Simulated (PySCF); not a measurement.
# Excited-state calculation, with input and output: C5H8N2O

- system: C5H8N2O, SMILES CCCc1ncno1
- method: TDDFT PBE0/def2-SVPD, vertical, gas phase, core orbitals frozen in the response (PySCF 2.14.0)

The geometry comes from this level: GFN2-xTB.

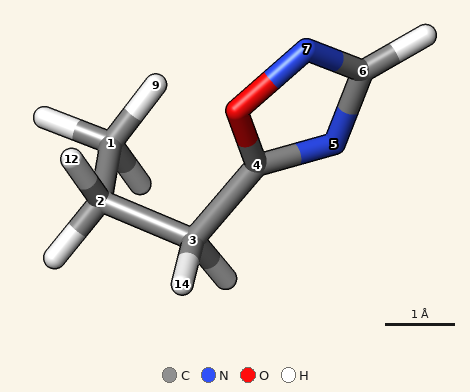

The structure as given in the input (stick view, seen at a tilt; atoms are numbered from 1 in the order of the input). Bond lengths as drawn: C–C 1.48 to 1.53 Å, C–H 1.07 to 1.09 Å, C–N 1.30 to 1.36 Å, C–O 1.34 Å and N–O 1.36 Å.

### Input file
```
{"job": {"kind": "uv", "xc": "PBE0", "basis": "def2-SVPD", "nstates": 6, "ntriplets": 2}, "charge": 0, "multiplicity": 1}
C     -1.748009     0.865877    -0.022482
C     -1.459644    -0.501440     0.583665
C     -0.244907    -1.171659    -0.072918
C      0.991983    -0.399414     0.178698
N      1.746540     0.199653    -0.695453
C      2.718586     0.752500     0.073072
N      2.577055     0.513594     1.340743
O      1.450090    -0.241897     1.426676
H     -0.905188     1.538558     0.120146
H     -2.622529     1.310432     0.446142
H     -1.933871     0.778485    -1.090497
H     -1.274812    -0.400432     1.654893
H     -2.325748    -1.151868     0.450121
H     -0.119351    -2.175198     0.339514
H     -0.382172    -1.240772    -1.151826
H      3.524378     1.332526    -0.324420
```

The first line tells a small driver script what to run in PySCF; the rest is the geometry in Å.

Hardware: 1 CPU thread, shared host.

Command:
```bash
OMP_NUM_THREADS=1 python <driver script> task.json out
```

### Log
```
coarse grid: 13600 points
cycle   1  E = -379.2330027900  dE =  1.310e+00  |g| = 5.131e-01  |ddm| = 5.846e+00
cycle   2  E = -379.2017528279  dE =  3.125e-02  |g| = 6.614e-01  |ddm| = 2.120e+00
cycle   3  E = -379.2912200090  dE = -8.947e-02  |g| = 8.929e-02  |ddm| = 1.218e+00
cycle   4  E = -379.2925581356  dE = -1.338e-03  |g| = 4.000e-02  |ddm| = 1.639e-01
cycle   5  E = -379.2929148679  dE = -3.567e-04  |g| = 1.135e-02  |ddm| = 6.520e-02
cycle   6  E = -379.2929372790  dE = -2.241e-05  |g| = 5.889e-03  |ddm| = 2.439e-02
cycle   7  E = -379.2929447696  dE = -7.491e-06  |g| = 9.316e-04  |ddm| = 9.051e-03
final grid: 132208 points
cycle   8  E = -379.3475756897  dE = -3.471e-05  |g| = 1.069e-02  |ddm| = 1.162e-01
cycle   9  E = -379.3475438915  dE =  3.180e-05  |g| = 1.687e-02  |ddm| = 3.128e-02
cycle  10  E = -379.3475990696  dE = -5.518e-05  |g| = 2.417e-03  |ddm| = 1.906e-02
cycle  11  E = -379.3476003455  dE = -1.276e-06  |g| = 4.393e-04  |ddm| = 3.371e-03
cycle  12  E = -379.3476003834  dE = -3.789e-08  |g| = 1.796e-04  |ddm| = 1.055e-03
cycle  13  E = -379.3476003897  dE = -6.310e-09  |g| = 6.338e-05  |ddm| = 3.457e-04
cycle  14  E = -379.3476003906  dE = -9.004e-10  |g| = 1.907e-05  |ddm| = 1.147e-04
```

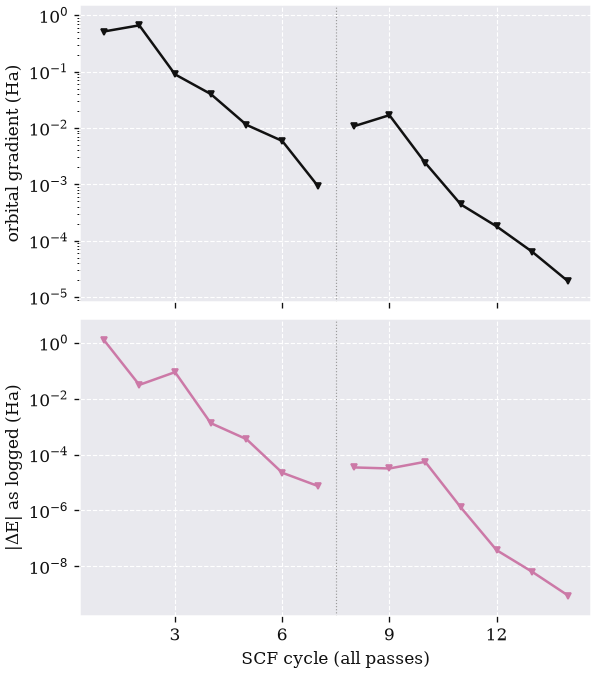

Convergence of the self-consistent field: orbital gradient and size of the energy change against the SCF cycle. The dotted line marks the change from a coarse to the final integration grid. The first 7 cycles use a coarse grid, the final grid takes over at cycle 8, and the field converges after 14 cycles in all.

```
converged SCF energy = -379.3476003906

Static polarisability (au): isotropic 72.287, principal 60.724 67.609 88.528

Singlet excitations
state   eV       nm        f      main configurations
  1   5.9972    206.7   0.00515   H-1->L 0.98
  2   6.8613    180.7   0.21113   H->L 0.95
  3   7.0802    175.1   0.00146   H-2->L 0.86
  4   7.6285    162.5   0.00055   H-3->L 0.50, H->L+2 0.20, H->L+1 0.19
  5   7.7004    161.0   0.00305   H-1->L+2 0.61, H-1->L+1 0.26
  6   7.8725    157.5   0.00624   H->L+1 0.68, H->L+2 0.20

Triplet excitations (Tamm-Dancoff, eV): 4.5715 5.4379
```

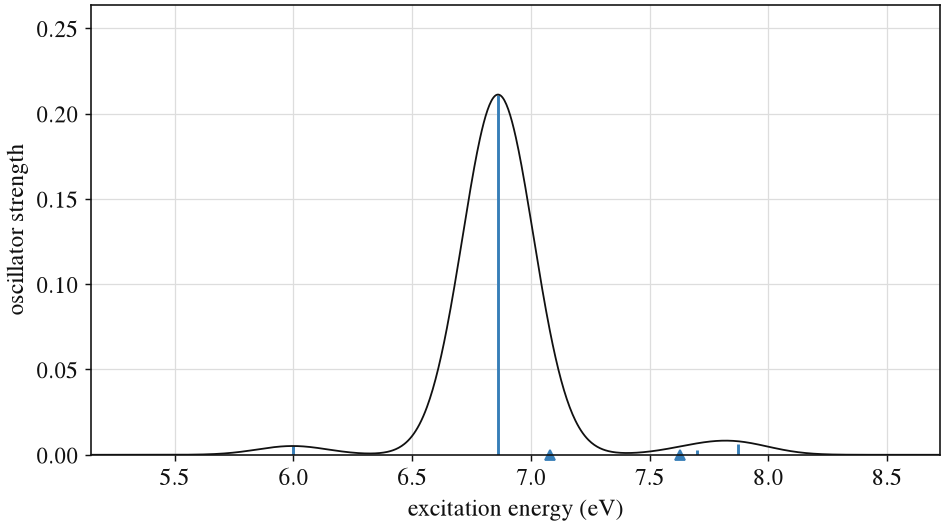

Computed excitations as sticks (degenerate states added up, dark ones marked on the axis), with a Gaussian envelope of 0.35 eV full width at half maximum, scaled to the tallest. Of the 6 states the lowest lies at 6.00 eV (f = 0.005); the strongest line is at 6.86 eV, or 181 nm (f = 0.211).

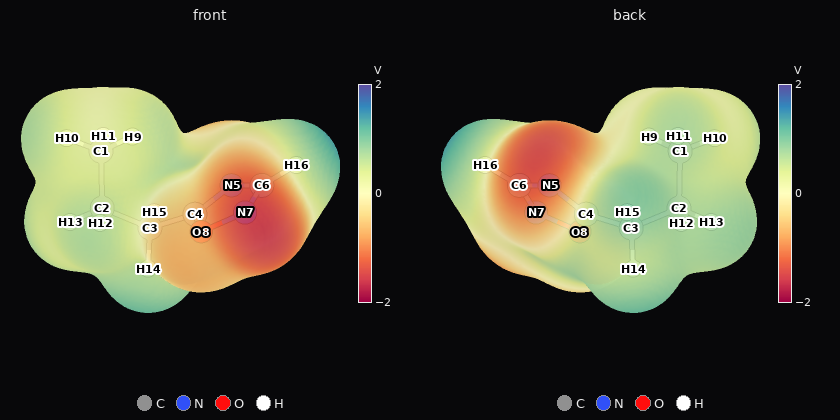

The electrostatic potential painted on the density surface at 0.002 e/bohr³, seen at a tilt and from behind; the colour scale runs from red (negative) to blue (positive). Its dipole moment is 2.14 D.

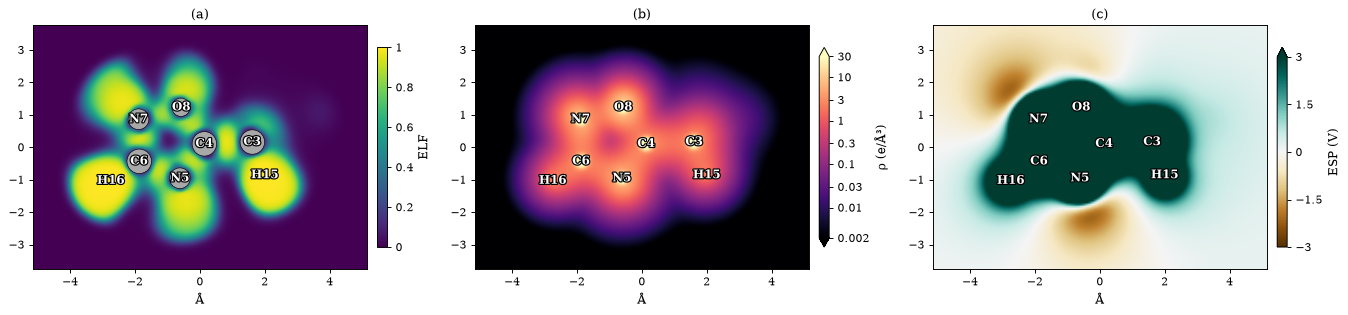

(a) electron localisation function; (b) total electron density; (c) electrostatic potential on the plane of atoms C6, N7 and O8. Grey discs, where drawn, cover atomic cores. N–O (1.36 Å): ρ is about 2.4 e/Å³ halfway; the ELF peaks at about 0.85 between the atoms, which marks localised, shared-pair bonding.

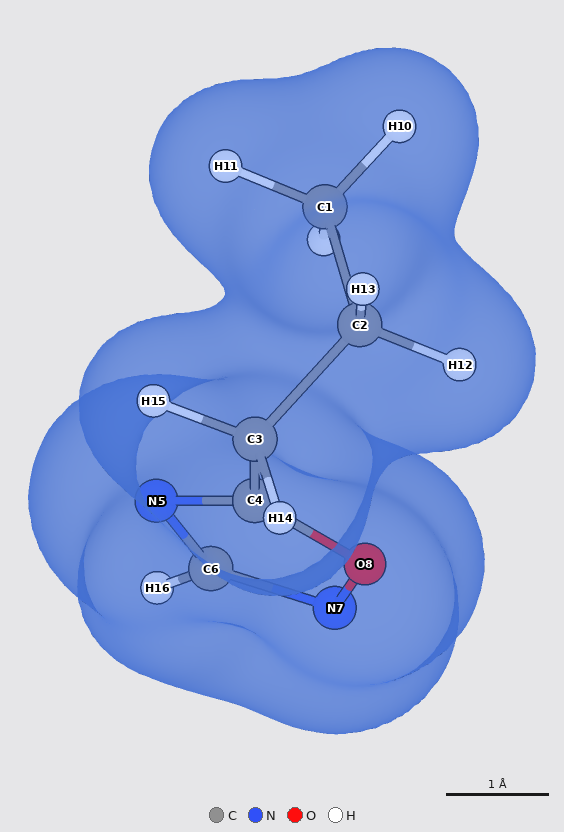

Isosurface of the total electron density at 0.1 e/Å³ (blue), seen at an oblique angle. At this value the surface is in one piece. On the grid the lowest density along these lines, outside the cores, is 2.6 e/Å³ (C–N, 1.30 Å), 2.1 e/Å³ (C–O, 1.34 Å), 2.3 e/Å³ (N–O, 1.36 Å) and 1.8 e/Å³ (C–C, 1.48 Å).

### Summary

```json
{"quantity": "outcome", "value": "converged"}
{"quantity": "total energy", "value": "−379.347600 hartree"}
{"quantity": "HOMO", "value": "−8.28 eV"}
{"quantity": "LUMO", "value": "−0.73 eV"}
{"quantity": "dipole moment", "value": "2.14 D"}
{"quantity": "mean polarisability", "value": "72.29 a.u."}
{"quantity": "lowest singlet excitation", "value": "6.00 eV"}
{"quantity": "wall time", "value": "49 s"}
{"quantity": "peak memory", "value": "0.86 GiB"}
```

Hardware used: one thread of Arm Neoverse V1. The machine was shared with other jobs.
